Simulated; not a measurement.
**H6N2Sn: density, localisation and related maps**

Input

```
crystal:
  periodic: [false, false, false]
  atoms:
    - {symbol: Sn, position_ang: [-0.749182, 0.430147, 0.650818]}
    - {symbol: N, position_ang: [1.145047, -0.440569, -0.028006]}
    - {symbol: N, position_ang: [-1.040938, -0.220817, -1.178583]}
    - {symbol: H, position_ang: [0.393670, -0.481665, -0.957539]}
    - {symbol: H, position_ang: [-0.442870, 2.044183, 1.164548]}
    - {symbol: H, position_ang: [-1.160759, -0.530998, 2.009751]}
    - {symbol: H, position_ang: [1.943595, 0.166386, -0.167628]}
    - {symbol: H, position_ang: [1.466585, -1.330670, 0.334810]}
    - {symbol: H, position_ang: [-1.555350, 0.364104, -1.828170]}
basis:
  gaussian: {orbitals: def2-TZVPP}
hamiltonian: {xc: pbe0, dispersion: d4}
output: {orbitals: {seedname: orbitals}}
```

Run with:

```sh
dft run in.yaml --threads 4 --pin off --events-out ev --progress --plain --max-ram 9574MiB
```

A transition-state structure; geometry: PBE0-D4/def2-TZVP; core potentials replace the inner electrons of Sn.

These are results of RKS PBE0-D4/def2-TZVPP, not measurements.

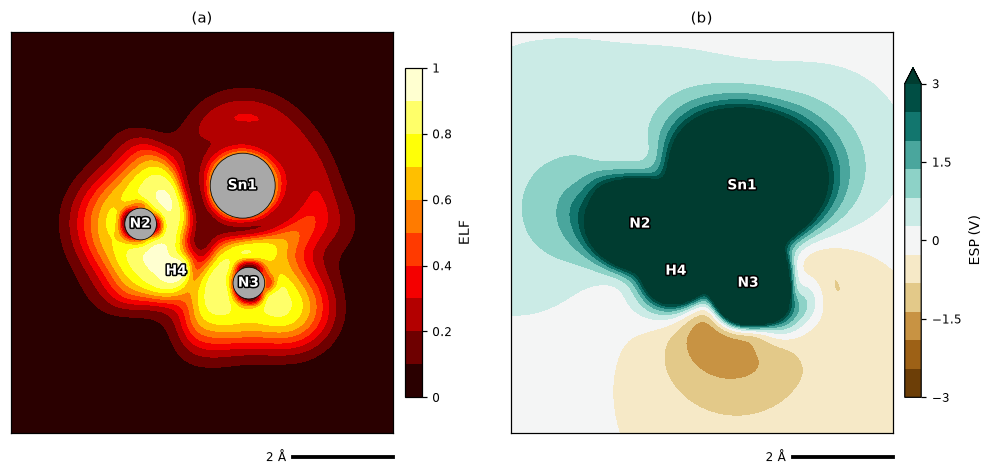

Figure 1. (a) electron localisation function; (b) electrostatic potential on the plane of atoms N2, Sn1 and N3. Grey discs cover the atomic cores in the ELF map.

What does the map show?

Answer.
- The plane passes through Sn, N and H nuclei.
- Sn–N (1.96 Å): the ELF peaks at about 0.80 in the valence shell of N, 0.7 Å from its nucleus, and drops to about 0.20 between the two atoms.
- Sn–N (2.19 Å): the ELF peaks at about 0.90 in the valence shell of N, 0.7 Å from its nucleus, and drops to about 0.15 between the two atoms.
- In this plane, outside the dense part of the molecule, the potential is most negative (−1.9 V) near N3.

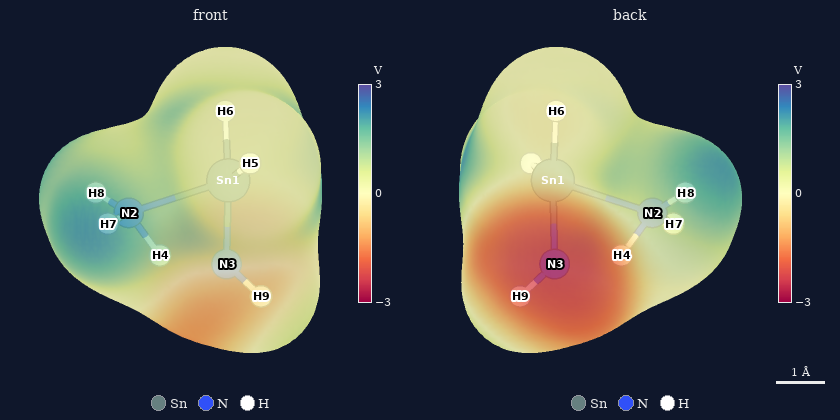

Figure 2. The electrostatic potential painted on the density surface at 0.002 e/bohr³, seen from the front and from behind; the colour scale runs from red (negative) to blue (positive).

Where is the surface potential most negative and most positive?

Answer. The most negative region (about −2.4 V) lies over N3, the most positive (about +2.2 V) over Sn1, H7 and H8. N3 is a likely acceptor of a hydrogen bond.

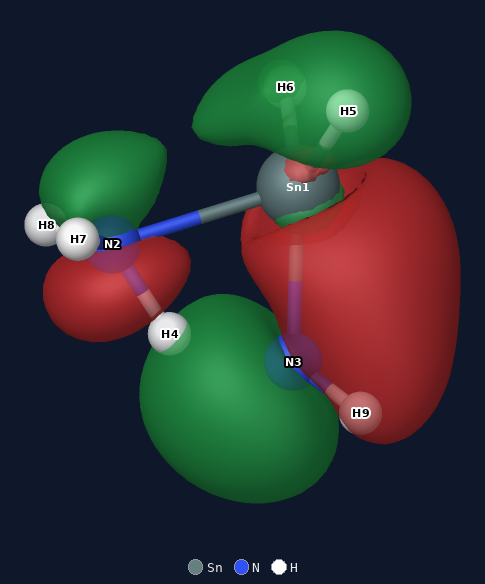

Figure 3. The HOMO−1 at ±0.08 Å⁻³ᐟ² (green and red are the two phases), seen across its widest extent.

Describe this orbital and give its energy.

Answer. By Hirshfeld shares it lies mainly on N3 (about 55 %), Sn1 (about 20 %) and N2 (about 10 %). Its energy is −6.93 eV.

The PBE0-D4/def2-TZVPP run behind this (9 atoms in its input) took 4.2 s of wall time on 4 threads of Intel Xeon at 2.5 GHz. The host was shared, and the program was a development build.
